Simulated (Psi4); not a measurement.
**PBE/6-31G(d) (spherical functions, sweep point 4) run of C3H7B (SMILES C=CBC)**

What is the vertical ionisation energy of C3H7B at PBE/6-31G* (spherical functions, sweep point 4)? 

The results are computed with Psi4 1.11.

5 further runs of the same task are left out: 4 that didn't finish, 1 set aside as unsound or not needed.

### 1 The molecule

C3H7B: 11 atoms, total charge 0, spin state singlet. As SMILES, `C=CBC`. The coordinates come from a PBE0-D4/def2-TZVP relaxation. This is one conformer, not always the lowest.

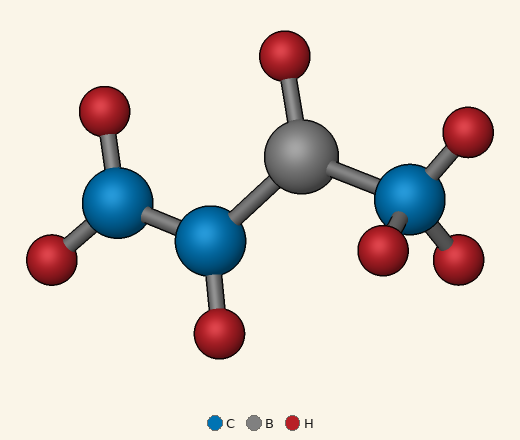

Viewed from a chosen angle; carbon blue, boron grey, hydrogen red.

### 2 The energy at PBE/6-31G(d) (spherical functions, sweep point 4)

Input file c3h7b.dat:

```
memory 1.6 GB

molecule mol {
  0 1
  C     -1.811200     0.396800     0.970100
  C     -0.942800    -0.124700     0.097600
  B      0.556800     0.239600     0.148600
  C      1.587000    -0.368900    -0.853000
  H     -2.871700     0.158400     0.964800
  H     -1.475800     1.092700     1.734300
  H     -1.331100    -0.818800    -0.648500
  H      0.894500     1.017600     1.001800
  H      1.279900    -0.144300    -1.882900
  H      2.618100    -0.040700    -0.722200
  H      1.561700    -1.464800    -0.790200
  symmetry c1
}

set basis 6-31G*
set puream true
set scf_type pk
set dft_radial_points 99
set dft_spherical_points 590

energy('pbe')
```

On the command line:

```
$ psi4 -i c3h7b.dat -o c3h7b.out -n 1
```

c3h7b.out:

```text
[...]
  Running in c1 symmetry.
[...]
  Nuclear repulsion =   98.722250610762131
[...]
  Multiplicity = 1
[...]
  Nalpha       = 15
  Nbeta        = 15
[...]
    Number of basis functions: 70
[...]
   @RKS iter   1:  -142.66839000235049   -2.46410e-01   1.28151e-02 DIIS/ADIIS
[...]
   @RKS iter   9:  -143.12523285652776   -5.59644e-08   9.22232e-07 DIIS
[...]
    Orbital Energies [Eh]
    ---------------------
    Doubly Occupied:
       1A     -9.901023     2A     -9.871959     3A     -9.853664
       4A     -6.483193     5A     -0.688903     6A     -0.621100
       7A     -0.515521     8A     -0.432917     9A     -0.380937
      10A     -0.361603    11A     -0.345856    12A     -0.327517
      13A     -0.267541    14A     -0.257858    15A     -0.251254
[...]
  @RKS Final Energy:  -143.12523285652776
   => Energetics <=
    Nuclear Repulsion Energy =             98.7222506107621314
    One-Electron Energy =                -386.3099151699233289
    Two-Electron Energy =                 167.1829946075906719
    DFT Exchange-Correlation Energy =     -22.7205629049572124
    Empirical Dispersion Energy =           0.0000000000000000
    VV10 Nonlocal Energy =                  0.0000000000000000
    Total Energy =                       -143.1252328565277594
[...]
 Multipole Moments:
 ------------------------------------------------------------------------------------
     Multipole            Electronic (a.u.)      Nuclear  (a.u.)        Total (a.u.)
 ------------------------------------------------------------------------------------
 L = 1.  Multiply by 2.5417464519 to convert [e a0] to [Debye]
 Dipole X            :         -1.1405342            0.8485777           -0.2919565
 Dipole Y            :          0.4035217           -0.5481407           -0.1446190
 Dipole Z            :          0.7690129           -0.8643149           -0.0953020
 Magnitude           :                                                    0.3394639
[...]
```

Wall time 12 s (1 thread of Intel Xeon 6975P-C (Granite Rapids), shared host); peak memory 0.83 GiB.

### 3 The doublet cation at the same level

Input file job.in:

```
memory 1600 MB

molecule mol {
  1 2
  C     -1.811200     0.396800     0.970100
  C     -0.942800    -0.124700     0.097600
  B      0.556800     0.239600     0.148600
  C      1.587000    -0.368900    -0.853000
  H     -2.871700     0.158400     0.964800
  H     -1.475800     1.092700     1.734300
  H     -1.331100    -0.818800    -0.648500
  H      0.894500     1.017600     1.001800
  H      1.279900    -0.144300    -1.882900
  H      2.618100    -0.040700    -0.722200
  H      1.561700    -1.464800    -0.790200
  units angstrom
  symmetry c1
}

set basis 6-31G*
set reference uks
set puream true
set scf_type pk
set dft_radial_points 99
set dft_spherical_points 590
set maxiter 100

energy('pbe')
print_variables()
```

On the command line:

```
$ psi4 -i job.in -o job.out -n 1
```

job.out:

```text
[...]
  Running in c1 symmetry.
[...]
  Nuclear repulsion =   98.722250610762131
[...]
  Multiplicity = 2
[...]
  Nalpha       = 15
  Nbeta        = 14
[...]
    Number of basis functions: 70
[...]
   @UKS iter   1:  -142.45590534419662   -3.39254e-02   1.02838e-02 ADIIS/DIIS
[...]
   @UKS iter  44:  -142.75292992784904   -8.16388e-09   2.30017e-07 DIIS
[...]
   @S^2 Observed:                7.531806911E-01
[...]
    Orbital Energies [Eh]
    ---------------------
    Alpha Occupied:
       1A    -10.166039     2A    -10.149644     3A    -10.074991
       4A     -6.744426     5A     -0.959801     6A     -0.844287
       7A     -0.762968     8A     -0.686349     9A     -0.629782
      10A     -0.600704    11A     -0.563240    12A     -0.553551
      13A     -0.521777    14A     -0.508781    15A     -0.506609
    Alpha Virtual:
      16A     -0.333267    17A     -0.218817    18A     -0.112619
      19A     -0.099074    20A     -0.075245    21A     -0.068516
      22A     -0.042039    23A     -0.034647    24A      0.004161
      25A      0.040281    26A      0.055203    27A      0.112605
[...]
  @UKS Final Energy:  -142.75292992784904
   => Energetics <=
    Nuclear Repulsion Energy =             98.7222506107621314
    One-Electron Energy =                -378.9870328228608969
    Two-Electron Energy =                 159.9112454762506559
    DFT Exchange-Correlation Energy =     -22.3993931920009004
    Empirical Dispersion Energy =           0.0000000000000000
    VV10 Nonlocal Energy =                  0.0000000000000000
    Total Energy =                       -142.7529299278490384
[...]
 Multipole Moments:
 ------------------------------------------------------------------------------------
     Multipole            Electronic (a.u.)      Nuclear  (a.u.)        Total (a.u.)
 ------------------------------------------------------------------------------------
 L = 1.  Multiply by 2.5417464519 to convert [e a0] to [Debye]
 Dipole X            :         -1.3436987            0.8485777           -0.4951210
 Dipole Y            :          0.5807259           -0.5481407            0.0325852
 Dipole Z            :          0.9914618           -0.8643149            0.1271469
 Magnitude           :                                                    0.5122235
[...]
```

Wall time 65 s (1 thread of Intel Xeon 6975P-C (Granite Rapids), shared host); peak memory 0.83 GiB.

### 4 Results

At PBE/6-31G* (spherical functions, sweep point 4):

| quantity | value |
| --- | --- |
| singlet C3H7B: total energy | -143.12523 Eh |
| singlet C3H7B: dipole moment | 0.86 D |
| singlet C3H7B: HOMO energy | -6.84 eV |
| singlet C3H7B: LUMO energy | -2.23 eV |
| singlet C3H7B: HOMO–LUMO gap | 4.61 eV |
| doublet cation: total energy | -142.75293 Eh |
| doublet cation: HOMO energy (highest over α and β) | -13.38 eV |
| doublet cation: LUMO energy (lowest over α and β) | -13.31 eV |
| doublet cation: ⟨S²⟩ | 0.753 |
| vertical ionisation energy (to the doublet cation) | 10.131 eV |

The vertical ionisation energy comes to 10.13 eV (234 kcal/mol). The negative HOMO energy of the first species, 6.84 eV, lies 3.29 eV below that difference.
